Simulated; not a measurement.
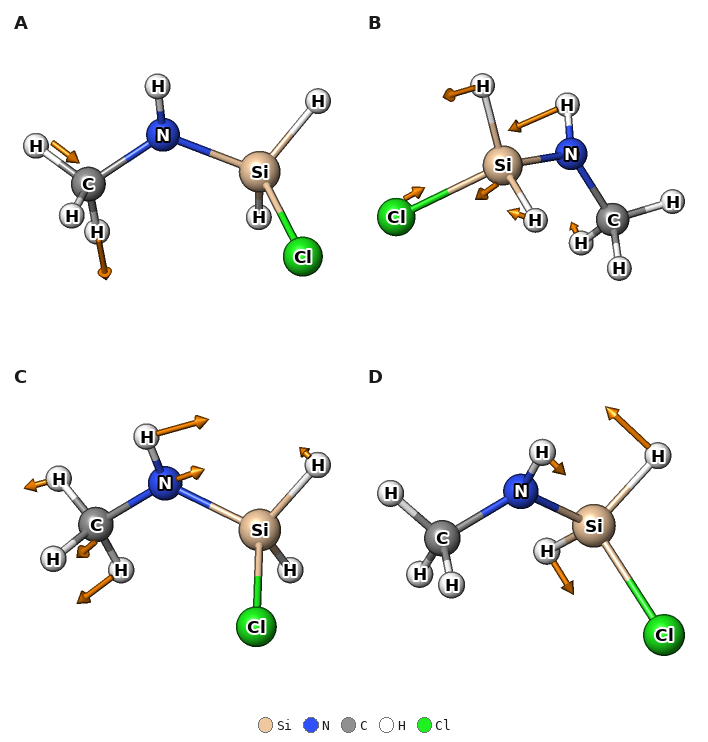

4 normal modes of one molecule or complex, as arrows. Harmonic vibrations computed with RKS PBE0-D4/def2-TZVP at a stationary point of the same level.

Match the panels to the wavenumbers 520 cm⁻¹, 759 cm⁻¹, 1158 cm⁻¹, 3117 cm⁻¹.

A: 3117 cm⁻¹, out-of-phase stretching of 2 C–H bonds
B: 520 cm⁻¹
C: 1158 cm⁻¹, C–N stretching
D: 759 cm⁻¹, Cl–Si–H bending

The PBE0-D4/def2-TZVP vibrational analysis behind this (10 atoms in its input) took 1.8 min on 4 threads (processor not recorded). The program was a development build.
